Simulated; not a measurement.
# Calculations on CH5Si

### Relaxation

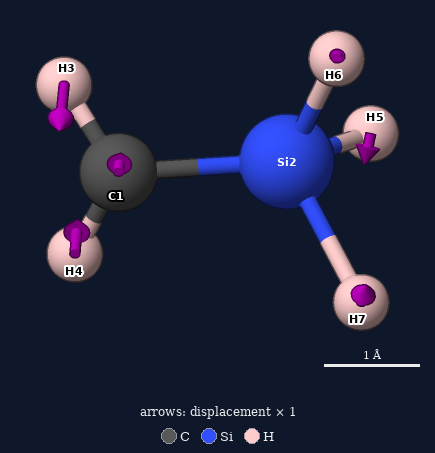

This is a constrained relaxation of CH$_{5}$Si (charge −1). The starting structure is drawn; purple arrows show the displacements, at their true length. The two geometries are superimposed by the best rigid fit.

The picture is a ball-and-stick view, seen face on.

Computed with RKS PBE0-D4/def2-TZVPD.

Input
```yaml
crystal:
  periodic: [false, false, false]
  atoms:
    - {symbol: C, position_ang: [-0.116746, -1.104448, 0.364673]}
    - {symbol: Si, position_ang: [0.102953, 0.597789, -0.092840]}
    - {symbol: H, position_ang: [-1.137022, -1.466129, 0.515091]}
    - {symbol: H, position_ang: [0.521914, -1.849822, -0.115882]}
    - {symbol: H, position_ang: [-0.272515, 1.221967, -1.459565]}
    - {symbol: H, position_ang: [-0.648449, 1.554552, 0.812328]}
    - {symbol: H, position_ang: [1.784275, 1.118715, -0.012623]}
basis:
  gaussian: {orbitals: def2-TZVPD}
total_charge: -1
hamiltonian: {xc: pbe0, dispersion: d4}
relax: {f_tol: 0.005, max_steps: 200, constraints: [{distance: [1, 6]}]}
```

> Atoms of which element are displaced furthest, and by how much?

Hydrogen: up to 0.86 Å, against 0.37 Å for carbon.

> What happened in the run?

The energy falls by 2.78 kcal/mol in 9 accepted moves (10 points after the start). The largest force component goes from 0.18 to 0.0036 eV/Å. The line search rejected the trial step at point 7 of the run, counted from 0. H3 moves most after the best rigid fit: 0.86 Å. By element the largest moves are H 0.86 Å, C 0.37 Å, Si 0.02 Å. Among the contacts that change: Si2–H5 1.549 → 1.510 Å, C1–Si2 1.776 → 1.767 Å, Si2–H6 1.516 → 1.510 Å. Bond angles that change, for instance: C1–Si2–H7 112.9° → 126.0°, C1–Si2–H5 125.7° → 113.6°, H6–Si2–H7 105.0° → 97.4°.

### Relaxation

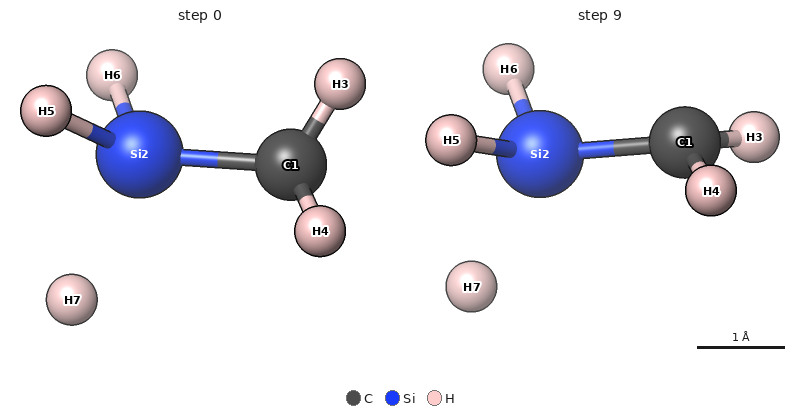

The structure of CH₅Si (charge −1) before (left) and after (right) a constrained relaxation, at one scale.

The picture is a ball-and-stick view, seen from a free direction.

These are results of RKS PBE0-D4/def2-TZVPD, not measurements.

The input:
```yaml
crystal:
  periodic: [false, false, false]
  atoms:
    - {symbol: C, position_ang: [-0.116746, -1.104448, 0.364673]}
    - {symbol: Si, position_ang: [0.102953, 0.597789, -0.092840]}
    - {symbol: H, position_ang: [-1.137022, -1.466129, 0.515091]}
    - {symbol: H, position_ang: [0.521914, -1.849822, -0.115882]}
    - {symbol: H, position_ang: [-0.272515, 1.221967, -1.459565]}
    - {symbol: H, position_ang: [-0.648449, 1.554552, 0.812328]}
    - {symbol: H, position_ang: [1.916911, 1.159810, -0.006295]}
basis:
  gaussian: {orbitals: def2-TZVPD}
total_charge: -1
hamiltonian: {xc: pbe0, dispersion: d4}
relax: {f_tol: 0.005, max_steps: 200, constraints: [{distance: [1, 6]}]}
```

What changed between the two?

The atom that moves furthest after the best rigid fit is H3 (0.87 Å). Largest moves by element: H 0.87 Å, C 0.36 Å, Si 0.02 Å. Among the contacts that change: Si2–H5 1.549 → 1.505 Å, C1–Si2 1.776 → 1.762 Å, Si2–H6 1.516 → 1.505 Å. Among the angles between lasting bonds that change: C1–Si2–H5 125.7° → 114.0°, H5–Si2–H6 98.8° → 106.9°. Over 8 accepted moves (9 points after the start) the energy falls by 4.87 kcal/mol. The largest force component goes from 0.29 to 0.0021 eV/Å. The line search rejected the trial step at point 7 of the run, counted from 0. The run took about 30 core-seconds on a shared host.

### Scan

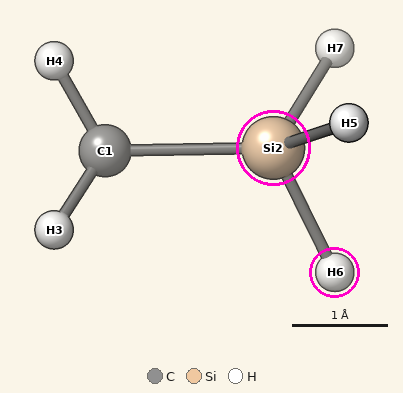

Energy scan for CH5Si (charge −1), in which the Si2–H6 distance is varied, with the rest of the molecule carried along rigidly. The picture shows the minimum geometry. The ringed atoms are those of the scanned coordinate. A ball-and-stick model, seen at a tilt.

Computed with an electronic-structure code: B3LYP-D4, PBE0-D4, PBE-D4, wB97M-V, CCSD(T), r2SCAN-D4, basis def2-TZVPPD, on geometries moved rigidly from the minimum at PBE0-D4/def2-TZVPD. Coupled cluster with a frozen core. Energies are counted from the PBE0-D4/def2-TZVPD minimum geometry at the same level.

Input file:
```yaml
crystal:
  periodic: [false, false, false]
  atoms:
    - {symbol: C, position_ang: [-0.116746, -1.104448, 0.364673]}
    - {symbol: Si, position_ang: [0.102953, 0.597789, -0.092840]}
    - {symbol: H, position_ang: [-1.137022, -1.466129, 0.515091]}
    - {symbol: H, position_ang: [0.521914, -1.849822, -0.115882]}
    - {symbol: H, position_ang: [-0.272515, 1.221967, -1.459565]}
    - {symbol: H, position_ang: [-0.648449, 1.554552, 0.812328]}
    - {symbol: H, position_ang: [1.549876, 1.046091, -0.023806]}
basis:
  gaussian: {orbitals: "def2-TZVPPD.json"}
total_charge: -1
hamiltonian: {xc: {name: B3LYP}, dispersion: d4}
```

Q: Give the energy at each point (the distance: 1.304, 1.349, 1.414, 1.490, 1.516, 1.575, 1.666, 1.763, 1.865, 1.971 Å).

A: Energies in kJ/mol.

```tsv
distance (Å)	B3LYP-D4	PBE0-D4	PBE-D4	wB97M-V	CCSD(T)	r2SCAN-D4
1.304	43.2	45.4	47.9	42.4	44.0	44.8
1.349	24.5	26.1	28.2	23.8	25.0	25.7
1.414	7.9	8.7	10.1	7.4	8.0	8.5
1.490	0.3	0.5	0.9	0.2	0.3	0.5
1.516	0.0	0.0	0.0	0.0	0.0	0.0
1.575	2.6	2.3	1.4	3.0	2.7	2.4
1.666	13.4	12.9	10.4	14.7	14.1	13.0
1.763	29.8	30.0	25.6	33.3	32.5	30.4
1.865	49.5	51.4	44.6	56.9	55.7	52.3
1.971	74.0	76.8	67.7	83.3	81.8	77.4
```

With B3LYP-D4: the lowest computed point lies at the distance 1.516 Å (0.0 kJ/mol). The curvature at the lowest point is about 15 eV/Å² (2.4 mdyn/Å). The well is steeper on the short side, as for any bond. At 1.971 Å the levels give PBE-D4 67.7 kJ/mol, B3LYP-D4 74.0 kJ/mol, PBE0-D4 76.8 kJ/mol, r2SCAN-D4 77.4 kJ/mol, CCSD(T) 81.8 kJ/mol, wB97M-V 83.3 kJ/mol. Closest to CCSD(T) there is wB97M-V.

### Scan

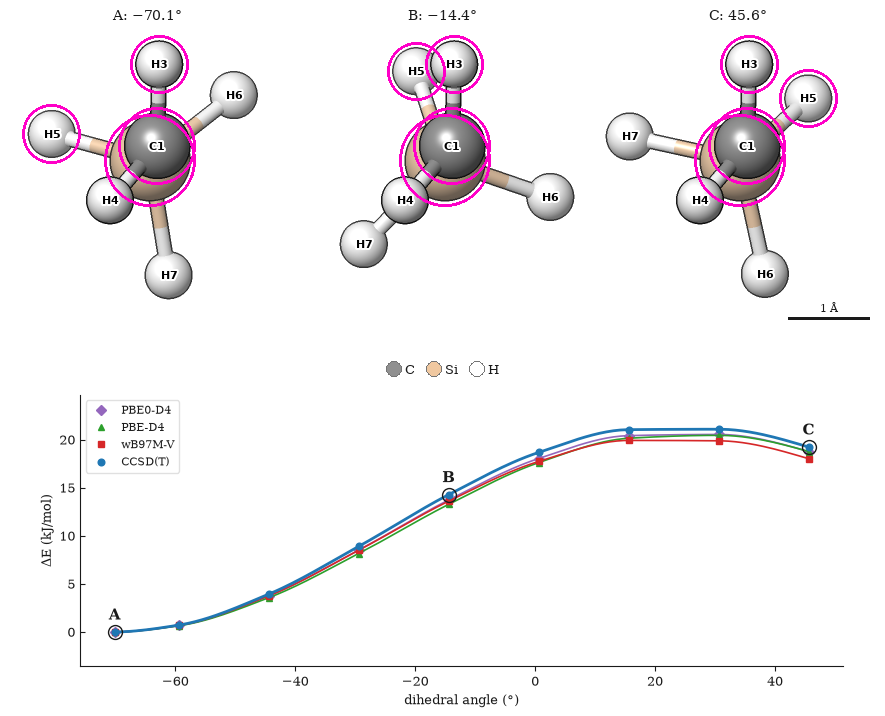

A scan of CH5Si (charge −1): one H–C–Si–H dihedral angle is varied, with the rest of the molecule carried along rigidly. The lettered frames are marked on the plot, at the values of CCSD(T). Style: ball-and-stick. Shown almost along the central bond, with a slight tilt. The ringed atoms are those of the scanned coordinate.

Computed with an electronic-structure code: CCSD(T), wB97M-V, PBE-D4, PBE0-D4, basis def2-TZVPPD, on geometries moved rigidly from the minimum at PBE0-D4/def2-TZVPD. Coupled cluster with a frozen core. Energies are counted from the PBE0-D4/def2-TZVPD minimum geometry at the same level.

Describe the profile.

Answer. With CCSD(T): of the computed points the lowest is at the dihedral −70.1°, 0.0 kJ/mol. A local maximum lies at 30.6° (21.1 kJ/mol). The highest point, at 30.6°, lies 21.1 kJ/mol above the lowest and gives an upper estimate of the barrier to rotation, since the rotor is rigid. At 30.6° the levels give wB97M-V 19.9 kJ/mol, PBE-D4 20.5 kJ/mol, PBE0-D4 20.5 kJ/mol, CCSD(T) 21.1 kJ/mol. Closest to CCSD(T) there is PBE0-D4.

The computed points:

Energies in kJ/mol.

| dihedral angle (°) | CCSD(T) | wB97M-V | PBE-D4 | PBE0-D4 |
| --- | --- | --- | --- | --- |
| −70.1 | 0.0 | 0.0 | 0.0 | 0.0 |
| −59.4 | 0.7 | 0.7 | 0.6 | 0.7 |
| −44.4 | 3.9 | 3.8 | 3.6 | 3.7 |
| −29.4 | 8.9 | 8.5 | 8.2 | 8.5 |
| −14.4 | 14.3 | 13.6 | 13.3 | 13.7 |
| 0.6 | 18.7 | 17.7 | 17.6 | 18.0 |
| 15.6 | 21.0 | 19.9 | 20.2 | 20.4 |
| 30.6 | 21.1 | 19.9 | 20.5 | 20.5 |
| 45.6 | 19.2 | 18.0 | 18.8 | 18.8 |
